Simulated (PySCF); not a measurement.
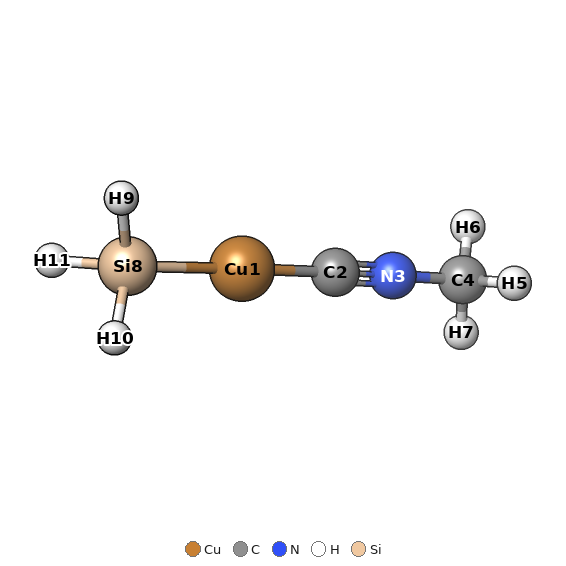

The species is neutral and a spin singlet. The geometry was computed by an optimisation with PBE0-D3(BJ)/def2-SVP. No frequency run is at hand to confirm it as a minimum. Properties computed with delta-SCF UKS SCAN, pcX-2 on the ionised atom (unc-x2c-TZVPall on a metal), pcseg-1 elsewhere, spin-free X2C (PySCF 2.14.0).

Give the core-electron binding energies (to vacuum; p and d levels without spin–orbit splitting) of Cu1 2p, C2 1s, N3 1s, C4 1s, Si8 1s, Si8 2p.

| atom | level | binding energy (eV) |
| --- | --- | --- |
| Cu1 | 2p | 944.7 |
| C2 | 1s | 292.7 |
| N3 | 1s | 407.0 |
| C4 | 1s | 293.9 |
| Si8 | 1s | 1844.4 |
| Si8 | 2p | 104.9 |

Time and hardware: the PySCF run behind this (11 atoms in its input) took 28 s (wall time) on one thread of AMD EPYC 9R45, with a peak memory of 0.64 GiB. The host was shared, so the time is rough.
